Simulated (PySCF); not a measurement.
# CH6N2OSi: excited-state calculation

CH6N2OSi, SMILES N[SiH2]C(N)=O, computed with TDDFT OPBE/def2-SVPD, vertical, IEF-PCM cyclohexane (non-equilibrium linear response), core orbitals frozen in the response (PySCF 2.14.0).

The geometry comes from this level: GFN2-xTB. It belongs to a series of runs on one base structure; here: solvent cyclohexane; OPBE/def2-SVPD; 12 states.

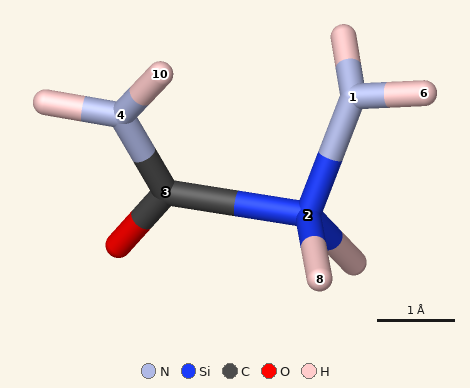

The structure (stick view, seen at a tilt; atoms are numbered from 1 in the order of the input). Bond lengths as drawn: C–N 1.35 Å, C–O 1.22 Å, C–Si 1.92 Å, H–N 1.00 to 1.01 Å, H–Si 1.46 Å and N–Si 1.73 Å.

Key numbers:

- outcome: converged
- total energy: −515.597888 hartree
- HOMO: −5.44 eV
- LUMO: −1.20 eV
- dipole moment: 4.71 D
- mean polarisability: 68.39 a.u.
- lowest excitation: 4.46 eV
- hardware: 1 CPU thread, shared host
- wall time: 11 s
- peak memory: 0.55 GiB

Notes:

Settings chosen away from the usual ones: solvent cyclohexane; OPBE/def2-SVPD; 12 states.

The input:
```
{"job": {"kind": "uv", "xc": "OPBE", "basis": "def2-SVPD", "solvent": "cyclohexane", "nstates": 12, "ntriplets": 0, "tda": false}, "charge": 0, "multiplicity": 1}
N     -1.340153    -0.699115     0.641450
Si    -0.828103     0.733258    -0.184991
C      0.998709     0.388294    -0.655835
N      1.676021    -0.465568     0.145280
O      1.533379     0.920623    -1.611116
H     -2.229699    -0.673435     1.115586
H     -1.248441    -1.586487     0.168984
H     -0.895725     1.787514     0.828197
H     -1.551236     1.113848    -1.400600
H      1.237071    -0.868215     0.953278
H      2.653602    -0.648048    -0.026197
```

The first line tells a small driver script what to run in PySCF; the rest is the geometry in Å.

Launched with:
```bash
OMP_NUM_THREADS=1 python <driver script> task.json out
```

The program's output:
```
coarse grid: 9640 points
cycle   1  E = -515.3656258138  dE =  5.395e-01  |g| = 8.814e-01  |ddm| = 4.106e+00
cycle   2  E = -513.9359651407  dE =  1.430e+00  |g| = 2.515e+00  |ddm| = 1.284e+01
cycle   3  E = -515.4835796941  dE = -1.548e+00  |g| = 4.623e-01  |ddm| = 1.260e+01
cycle   4  E = -515.5243283147  dE = -4.075e-02  |g| = 1.980e-01  |ddm| = 6.220e-01
cycle   5  E = -515.5328572183  dE = -8.529e-03  |g| = 3.234e-02  |ddm| = 2.331e-01
cycle   6  E = -515.5330681125  dE = -2.109e-04  |g| = 1.601e-02  |ddm| = 5.183e-02
cycle   7  E = -515.5331293226  dE = -6.121e-05  |g| = 4.067e-03  |ddm| = 1.936e-02
cycle   8  E = -515.5331330059  dE = -3.683e-06  |g| = 1.215e-03  |ddm| = 5.472e-03
final grid: 88560 points
cycle   9  E = -515.5977236033  dE =  5.965e-05  |g| = 2.885e-02  |ddm| = 1.548e-01
cycle  10  E = -515.5963807015  dE =  1.343e-03  |g| = 8.516e-02  |ddm| = 9.740e-02
cycle  11  E = -515.5978845639  dE = -1.504e-03  |g| = 3.752e-03  |ddm| = 7.636e-02
cycle  12  E = -515.5978878878  dE = -3.324e-06  |g| = 9.250e-04  |ddm| = 4.115e-03
cycle  13  E = -515.5978880873  dE = -1.995e-07  |g| = 1.785e-04  |ddm| = 1.318e-03
cycle  14  E = -515.5978880943  dE = -7.027e-09  |g| = 5.715e-05  |ddm| = 2.840e-04
cycle  15  E = -515.5978880951  dE = -7.892e-10  |g| = 1.805e-05  |ddm| = 9.219e-05
```

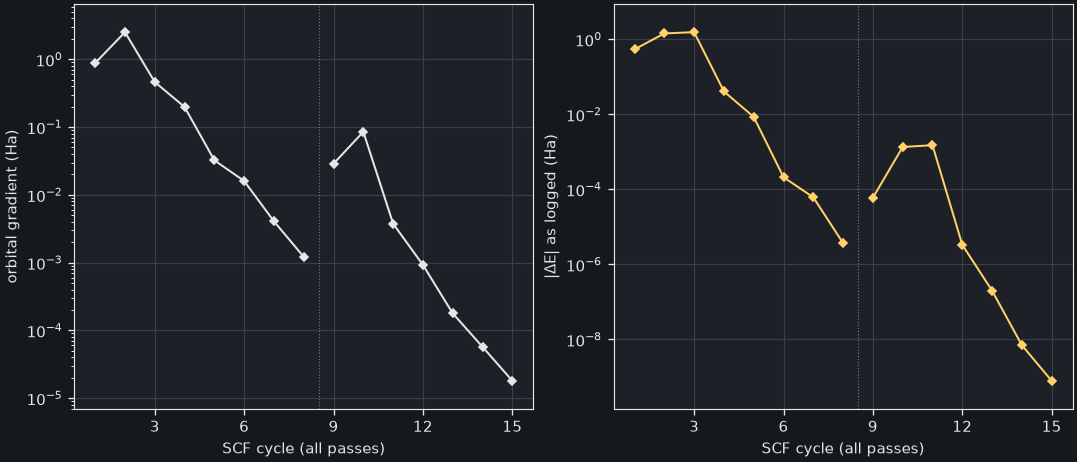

Convergence of the self-consistent field: orbital gradient and size of the energy change against the SCF cycle. The dotted line marks the change from a coarse to the final integration grid. The first 8 cycles use a coarse grid, the final grid takes over at cycle 9, and the field converges after 15 cycles in all.

```
converged SCF energy = -515.5978880951

Static polarisability (au): isotropic 68.389, principal 53.200 75.266 76.701

Singlet excitations
state   eV       nm        f      main configurations
  1   4.4647    277.7   0.00343   H->L 0.99
  2   5.2349    236.8   0.01401   H-1->L 0.98
  3   5.2755    235.0   0.00457   H->L+1 0.97
  4   5.9239    209.3   0.00577   H->L+2 0.96
  5   6.0698    204.3   0.02437   H-2->L 0.53, H-2->L+1 0.34
  6   6.1923    200.2   0.01113   H-1->L+1 0.95
  7   6.3303    195.9   0.11586   H->L+3 0.91
  8   6.4915    191.0   0.03013   H->L+4 0.80, H-2->L+1 0.15
  9   6.7315    184.2   0.02893   H->L+5 0.68, H-2->L+1 0.14
 10   6.8637    180.6   0.07433   H->L+5 0.27, H-2->L+1 0.25, H-2->L 0.21
 11   6.8760    180.3   0.01806   H-1->L+2 0.90
 12   7.0180    176.7   0.00365   H-2->L+2 0.98
```

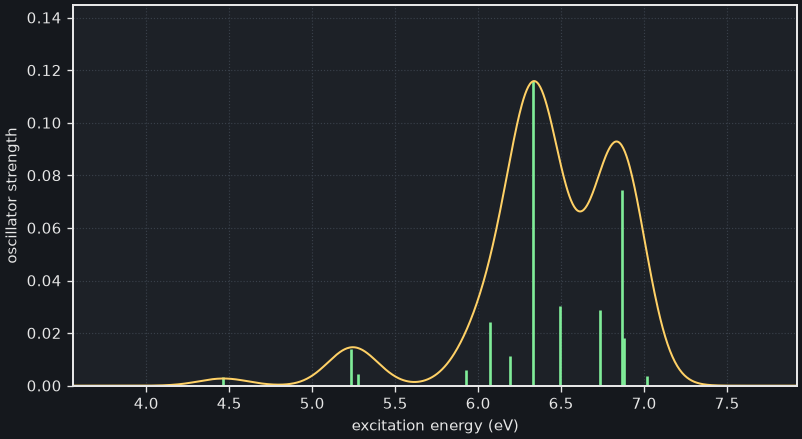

Computed excitations as sticks (degenerate states added up, dark ones marked on the axis), with a Gaussian envelope of 0.35 eV full width at half maximum, scaled to the tallest. Of the 12 states the lowest lies at 4.46 eV (f = 0.003); the strongest line is at 6.33 eV, or 196 nm (f = 0.116).

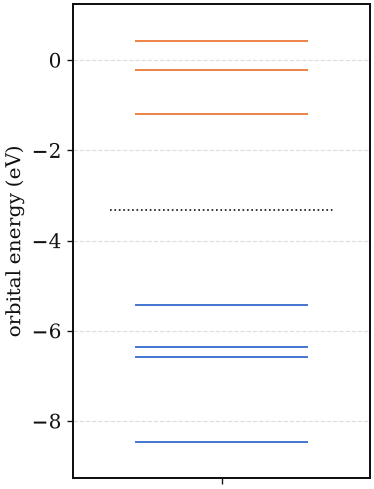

Orbital energies near the frontier; the dotted line parts filled from empty levels, and levels within 0.02 eV of each other stand side by side. Highest filled −5.44 eV, lowest empty −1.20 eV, 4.24 eV apart.

Hardware used: one thread of Arm Neoverse V2. The machine was shared with other jobs.
